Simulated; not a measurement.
## Electronic structure of Y₂Zr₁₄O₃₁ (cell with a defect) in real space

Y₂Zr₁₄O₃₁ (cell with a defect), 94 atoms, a = 10.28 Å, b = 10.28 Å, c = 10.28 Å, α = 90.00°, β = 90.00°, γ = 90.00°.

Level of theory: DFT PBE, scalar-relativistic, plane waves, PAW.

The density is the valence pseudo-density of a PAW calculation; it isn't the true density close to the nuclei.

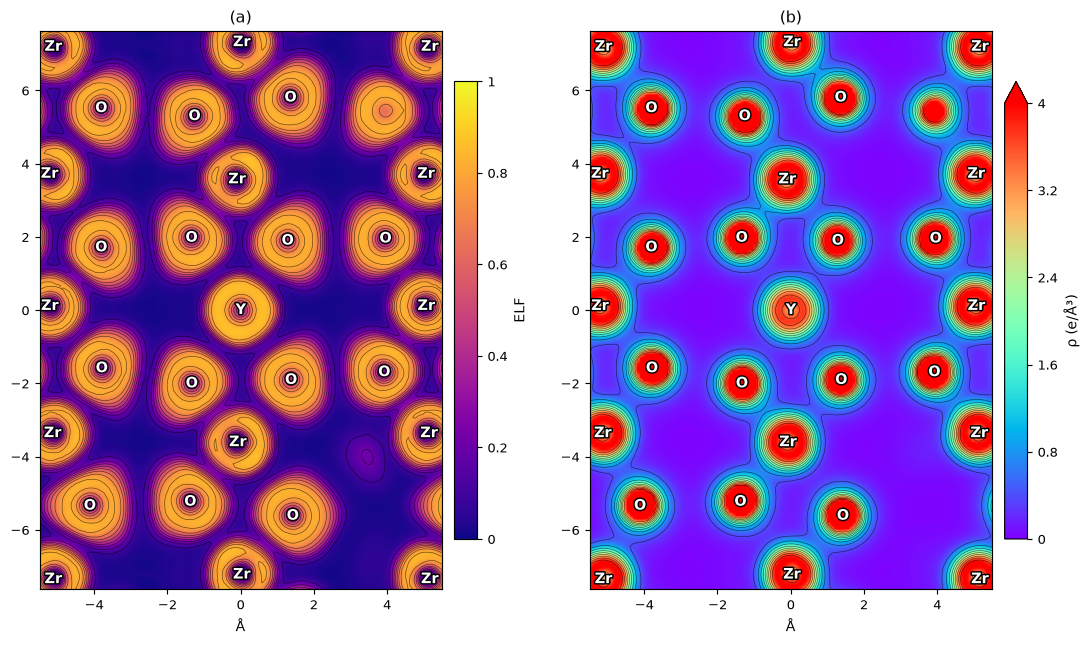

Figure 1. (a) ELF; (b) valence pseudo-density on the (011̄) plane of the calculation cell.

> Interpret the plot.

Atoms in the plane: Zr, Y and O. Atoms just off the plane (O, 0.3 Å away) can leave unmarked features too. Zr–O (2.02 Å): ρ at the midpoint is about 0.84 e/Å³; the ELF peaks at about 0.80 in the valence shell of O, 0.6 Å from its nucleus, and drops to about 0.25 between the two atoms (no localised pair shows between them). Zr–O (2.04 Å): the density is about 0.79 e/Å³ at the midpoint; the ELF peaks at about 0.85 in the valence shell of O, 0.6 Å from its nucleus, and drops to about 0.25 between the two atoms: no localised pair shows between them. Zr–O (2.08 Å): the density is about 0.72 e/Å³ at the midpoint; the ELF peaks at about 0.85 in the valence shell of O, 0.6 Å from its nucleus, and drops to about 0.25 between the two atoms; no shared electron pair shows on this line. Zr–O (2.14 Å): ρ at the midpoint is about 0.63 e/Å³; the ELF peaks at about 0.85 in the valence shell of O, 0.6 Å from its nucleus, and drops to about 0.20 between the two atoms; no localised pair shows between them. Zr–O (2.18 Å): ρ at the midpoint is about 0.55 e/Å³; the ELF peaks at about 0.85 in the valence shell of O, 0.6 Å from its nucleus, and drops to about 0.20 between the two atoms: no shared electron pair shows on this line. Between the atoms the lowest density in this plane is 0.02 e/Å³. The features right at Zr and Y lie inside the PAW spheres, where the map follows smoothed inner orbitals and isn't to be read closely.

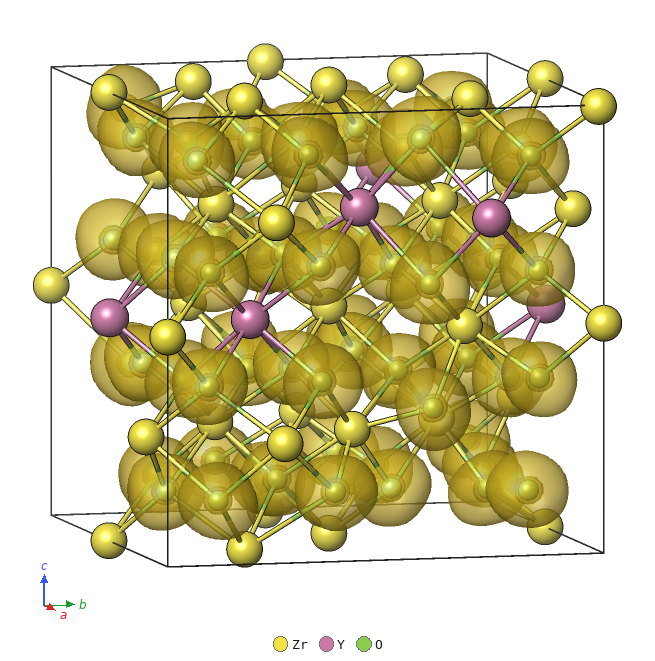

Figure 2. Isosurface of the ELF at 0.65 (yellow), seen slightly off an axis. Only the valence region is drawn (cores and ρ < 0.01 e/Å³ removed). Sticks mark near contacts.

> Identify the bonds, lone pairs and shells in this picture.

The surface consists of 62 regions wrapped around O (the valence shell of each), counted in one cell of 94 atoms. Regions shared between cells count once. Along the contacts the grid gives the following. Y–O (2.17 Å): the ELF peaks at about 0.85 in the valence shell of O, 0.6 Å from its nucleus, and drops to about 0.20 between the two atoms: an ionic contact with no shared pair.

> Metal or insulator at this level of theory?

It is gapped, with a Kohn–Sham gap of 4.0 eV at the Γ point, the only k-point used.

Cost: the PBE relaxation behind this (94 atoms in its input) took 3.7 min of wall time on 8 threads of AMD EPYC 7R43 (Zen 3), with a peak memory of 1.8 GiB. Launch command: `dft run input.yaml --threads 8 --pin off --max-ram 20480MiB --backend cpu --events-out ev --progress --plain --runs-dir out`. The host was shared with other jobs. The program was a development build.
